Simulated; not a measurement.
# I(V) of Au(110) / 4.5 Å / 2 layers Ag(110) / 5.5 Å / Au(110), part 2 of 2

How does Au(110) / 4.5 Å / 2 layers Ag(110) / 5.5 Å / Au(110) conduct as the bias rises, and where does the voltage fall?

unnamed code; plane-wave DFT, PBE, PAW files; density and current solved under bias between two reservoirs (Landauer), atoms on ideal sites.

So far. Step 2 (With a voltage probe of 50 meV): The biased cycles converged, and the potential of a lead differs from one period to the next by at most 92 meV, more than the few hundredths of an eV wanted.

**3. Coherent transport alone**

The probe is taken away, which leaves coherent transport: elastic scattering and the film's resonances stay, the loss of phase and energy in the film goes, and states bound in the film are filled by rule, by the side they lie on.

Input file input.yaml:

```yaml
crystal:
  lattice:
    - [2.8837582304, 0.0, 0.0]
    - [0.0, 4.07825, 0.0]
    - [0.0, 0.0, 71.5904594978]
  atoms:
    - { symbol: Au, position: [0.0, 0.0, 0.0977783918] }
    - { symbol: Au, position: [0.5, 0.5, 0.117919052] }
    - { symbol: Au, position: [0.0, 0.0, 0.1380597121] }
    - { symbol: Au, position: [0.5, 0.5, 0.1582003723] }
    - { symbol: Au, position: [0.0, 0.0, 0.1783410325] }
    - { symbol: Au, position: [0.5, 0.5, 0.1984816926] }
    - { symbol: Au, position: [0.0, 0.0, 0.2186223528] }
    - { symbol: Au, position: [0.5, 0.5, 0.2387630129] }
    - { symbol: Au, position: [0.0, 0.0, 0.2589036731] }
    - { symbol: Au, position: [0.5, 0.5, 0.2790443332] }
    - { symbol: Au, position: [0.0, 0.0, 0.2991849934] }
    - { symbol: Au, position: [0.5, 0.5, 0.3193256535] }
    - { symbol: Au, position: [0.0, 0.0, 0.3394663137] }
    - { symbol: Au, position: [0.5, 0.5, 0.3596069739] }
    - { symbol: Au, position: [0.0, 0.0, 0.379747634] }
    - { symbol: Au, position: [0.5, 0.5, 0.3998882942] }
    - { symbol: Au, position: [0.0, 0.0, 0.4200289543] }
    - { symbol: Ag, position: [0.5, 0.5, 0.4828864919] }
    - { symbol: Ag, position: [0.0, 0.0, 0.5031451664] }
    - { symbol: Au, position: [0.0, 0.0, 0.5799710457] }
    - { symbol: Au, position: [0.5, 0.5, 0.6001117058] }
    - { symbol: Au, position: [0.0, 0.0, 0.620252366] }
    - { symbol: Au, position: [0.5, 0.5, 0.6403930261] }
    - { symbol: Au, position: [0.0, 0.0, 0.6605336863] }
    - { symbol: Au, position: [0.5, 0.5, 0.6806743465] }
    - { symbol: Au, position: [0.0, 0.0, 0.7008150066] }
    - { symbol: Au, position: [0.5, 0.5, 0.7209556668] }
    - { symbol: Au, position: [0.0, 0.0, 0.7410963269] }
    - { symbol: Au, position: [0.5, 0.5, 0.7612369871] }
    - { symbol: Au, position: [0.0, 0.0, 0.7813776472] }
    - { symbol: Au, position: [0.5, 0.5, 0.8015183074] }
    - { symbol: Au, position: [0.0, 0.0, 0.8216589675] }
    - { symbol: Au, position: [0.5, 0.5, 0.8417996277] }
    - { symbol: Au, position: [0.0, 0.0, 0.8619402879] }
    - { symbol: Au, position: [0.5, 0.5, 0.882080948] }
    - { symbol: Au, position: [0.0, 0.0, 0.9022216082] }
kpoints:
  mp_grid: { grid: [7, 5, 1] }
hamiltonian:
  xc: pbe
scf:
  occupations: { method: fermi_dirac, width: 0.1 }
  max_iter: 80
output:
  current_voltage:
    leads: [[7, 9], [26, 28]]
    bias: [0.5]
    kmesh: [12, 10]
    de: 0.036
    electrode_ends: [16, 19]
  write_potential: true
  write_density: true
  volumetric_format: npy
```

Launch:

```console
$ dft run input.yaml --threads 4 --pin off --max-ram 15360MiB --backend cpu --events-out ev --progress --plain --runs-dir out
```

Numbers of over 12 decimals in the logs are rounded to 6 here.

What it wrote:

```text
[...]
Crystal: 36 atoms, lattice volume = 841.953 Å³
Basis set: ecut = 420 eV, 16459 PW (Γ)
Bands: 411, of which v1, the nominal top of the filled ones, is band 342 counted from 1 (341 counted from 0)
Symmetry: 4 space group operations
[...]
k-points: 12 of 35
[...]
SCF iter   1: F=—  HF=-462254.060087 eV  |F-HF|=—  |Δ(HF+E_count)|=         —  Δρ=4.62e-3  dr2=2.52e1  ethr=1.77e-3  ⟨swp⟩=5.8  Hψ=18283  notcnv=0  defer=315
[...]
SCF iter   9: F=-462253.797069 eV  HF=-462253.797069 eV  |F-HF|=8.61e-9  |Δ(HF+E_count)|=   3.89e-8  Δρ=1.05e-6  dr2=2.11e-8  ethr=1.46e-11  ⟨swp⟩=14.2  Hψ=23193  notcnv=0
SCF 1 converged in 9 iterations: F = -462253.797069 eV  dr2 = 2.11e-8
[...]
bias +0 V, iteration  1: dr2 1.57e-1 eV, mean Fermi level 13.5846 eV
bias +0 V, iteration  2: dr2 1.89e-2 eV, mean Fermi level 13.5821 eV
bias +0 V, iteration  3: dr2 2.22e-3 eV, mean Fermi level 13.5843 eV
bias +0 V, iteration  4: dr2 2.71e-4 eV, mean Fermi level 13.5845 eV
bias +0 V, iteration  5: dr2 3.64e-6 eV, mean Fermi level 13.5848 eV
bias +0 V, iteration  6: dr2 4.23e-7 eV, mean Fermi level 13.5849 eV
bias +0 V, iteration  7: dr2 1.02e-8 eV, mean Fermi level 13.5848 eV
bias +0.5 V, iteration  1: dr2 8.63e1 eV, mean Fermi level 13.5621 eV
bias +0.5 V, iteration  2: dr2 8.53e0 eV, mean Fermi level 13.5613 eV
bias +0.5 V, iteration  3: dr2 3.73e-1 eV, mean Fermi level 13.5688 eV
bias +0.5 V, iteration  4: dr2 4.44e-3 eV, mean Fermi level 13.5690 eV
bias +0.5 V, iteration  5: dr2 2.25e-5 eV, mean Fermi level 13.5692 eV
bias +0.5 V, iteration  6: dr2 3.24e-6 eV, mean Fermi level 13.5692 eV
bias +0.5 V, iteration  7: dr2 1.31e-6 eV, mean Fermi level 13.5692 eV
bias +0.5 V, iteration  8: dr2 1.67e-7 eV, mean Fermi level 13.5692 eV
bias +0.5 V, iteration  9: dr2 1.63e-8 eV, mean Fermi level 13.5692 eV
transmission: 175 of 1722 steps passed
transmission: 345 of 1722 steps passed
[...]
transmission: 1764 of 1764 steps passed
[...]
SCF converged after 9 iterations
Free energy (F): -462253.797069 eV
[...]
Internal energy: -462253.477481 eV  (E = F + TS)
E sigma→0 (E₀):  -462253.637275 eV
Entropy (-TS):   -0.319588 eV (-8.877 meV/atom)
Fermi energy:    13.569300 eV
[...]
--- Band table (eV; the first three rows and the last of 12) ---
  k-point 0: bands = [... 338 lower, 11.9868, 12.1751, 12.1944, 12.7918, 12.8388, 13.3440, 13.5771, 13.7235, ... 65 higher]
  k-point 1: bands = [... 338 lower, 11.8696, 12.1081, 12.1180, 12.6563, 12.6576, 12.8244, 12.8496, 13.3377, ... 65 higher]
  k-point 2: bands = [... 338 lower, 11.7320, 11.8018, 11.8031, 11.8181, 11.8191, 11.8252, 11.8256, 11.8985, ... 65 higher]
  k-point 11: bands = [... 338 lower, 14.6622, 14.9452, 14.9453, 15.0789, 15.0808, 15.6118, 15.6123, 15.6821, ... 65 higher]
--- Current–voltage curve ---
[...]
electrodes : end at 30.07 and 41.52 Å
  density    : 432 bands, filled at a thermal energy of 1.000e-1 eV; current at 300 K
[...]
At 0 V the conductance is 2.9250e-6 S, 2.4871e13 S/m².
```

Run time: 11 min. Hardware: 4 threads of Intel Xeon Platinum 8375C at 2.90GHz (Ice Lake), shared host; peak memory 8.1 GiB; 41 min of CPU time.

Numbers from this step:

```
conductance at 0 V                        : 2.49e13 S/m²
conductance at 0 V per cell               : 0.03775 G₀
current at 0.5 V                          : 9.00e-7 A
voltage drop at 0.5 V                     : 0.4914 V
I/V at the lowest positive bias, per cell : 0.02323 G₀
```

Cell area 11.761 Å². Current through one cell, I against bias:

| bias (V) | current through one cell, I (μA) |
| --- | --- |
| 0.000 | 0 |
| 0.500 | 0.900 |

Curves for up to five of the biases; the window between the two Fermi levels is ±V/2. Table of transmission per spin, zone mean by energy, zero at the mean Fermi level; read off at these points:

| energy (eV) | 0 V | 0.5 V |
| --- | --- | --- |
| -0.540 | - | 0.00180 |
| -0.432 | - | 0.00246 |
| -0.288 | 0.0194 | 0.00401 |
| -0.180 | 0.0165 | 0.00669 |
| -0.072 | 0.0289 | 0.0118 |
| 0.000 | 0.0382 | 0.0181 |
| 0.072 | 0.0450 | 0.0273 |
| 0.180 | 0.0513 | 0.0410 |
| 0.252 | 0.0514 | 0.0482 |
| 0.288 | 0.0479 | 0.0502 |
| 0.432 | - | 0.0510 |
| 0.540 | - | 0.0599 |

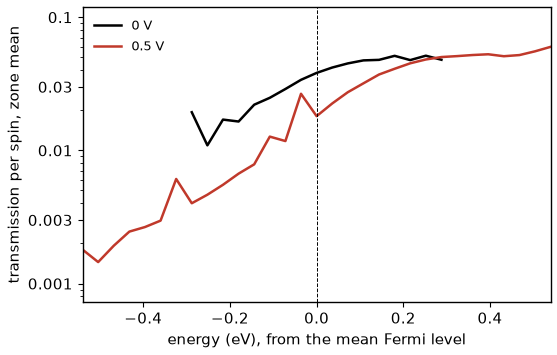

Transmission per spin, zone mean against energy.

Open channels of the leads at 0 V, zone mean against energy, zero at the Fermi level:

| energy (eV) | channels left | channels right |
| --- | --- | --- |
| -0.288 | 1.44 | 1.44 |
| -0.252 | 1.44 | 1.44 |
| -0.216 | 1.44 | 1.44 |
| -0.180 | 1.43 | 1.43 |
| -0.144 | 1.41 | 1.41 |
| -0.108 | 1.41 | 1.41 |
| -0.072 | 1.38 | 1.38 |
| -0.036 | 1.41 | 1.41 |
| 0.000 | 1.41 | 1.41 |
| 0.036 | 1.41 | 1.41 |
| 0.072 | 1.41 | 1.41 |
| 0.108 | 1.41 | 1.41 |
| 0.144 | 1.41 | 1.41 |
| 0.180 | 1.43 | 1.43 |
| 0.216 | 1.43 | 1.43 |
| 0.252 | 1.39 | 1.39 |
| 0.288 | 1.46 | 1.46 |

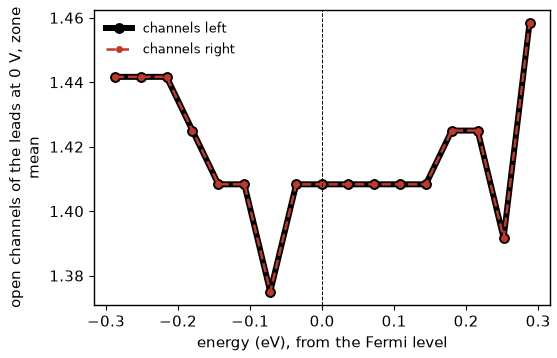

Open channels of the leads at 0 V, zone mean against energy.

The Hartree potential energy less that at 0 V, planar mean, 0.5 V by z:

| z (Å) | Hartree potential energy less that at 0 V, planar mean, 0.5 V (eV) |
| --- | --- |
| 0 | -0.0211 |
| 5 | 0.200 |
| 10 | 0.233 |
| 15 | 0.232 |
| 20 | 0.230 |
| 25 | 0.231 |
| 30 | 0.232 |
| 35 | 0.181 |
| 40 | -0.209 |
| 45 | -0.262 |
| 50 | -0.260 |
| 55 | -0.262 |
| 60 | -0.265 |
| 65 | -0.263 |
| 70 | -0.0925 |

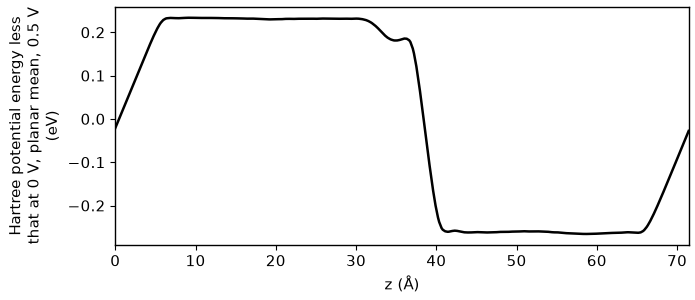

Hartree potential energy less that at 0 V, planar mean, 0.5 V, plotted against z.

The conductance at 0 V is 2.5e13 S/m², 4.6 % over the 2.4e13 S/m² of the last finished run.

**4. Outcome**

| Property | Result |
| --- | --- |
| conductance at 0 V, with the probe | 2.4e13 S/m² |
| current density at 0.5 V, with the probe | 7.85e12 A/m² |
| voltage drop at 0.5 V, with the probe | 0.491 V |

**Reading.** With the voltage probe the junction passes 7.8e12 A/m² at 0.5 V and has a conductance of 2.4e13 S/m² at 0 V. With 0.036 G0 per surface cell the junction is in the tunnelling regime. 98.2 % of the bias falls between the cuts in the two leads at 0.5 V, the rest at the reservoirs. The conductance at 0 V is 1.5 times I/V at 0.5 V: with the probe the transmission lists the coherent part alone, so this isn't traced here. The leads' potential fails to repeat by up to 92 meV, more than the few hundredths of an eV wanted. On every other k-point the current with the probe differs by up to 6.8 % (at 0.5 V), a sign, though no proof, that the mesh serves. On every other k-point the current without the probe differs by up to 8.3 % (at 0.5 V), a sign, though no proof, that the mesh serves. With the voltage probe the current at 0.5 V is 1.03 times that of coherent transport alone, a difference no larger than the currents' own change on the half mesh. Spin-orbit coupling is left out, which matters for Au.

[Logs are printed without paths, hosts, clocks, repeated set-up lines and the standing remarks that a program may print on its own settings, such as how far it seeks lower states.]

[Hosts, paths, dates, database ids (printed as entryN), source tags and the programs' standing remarks are cut or masked in the printed files.]
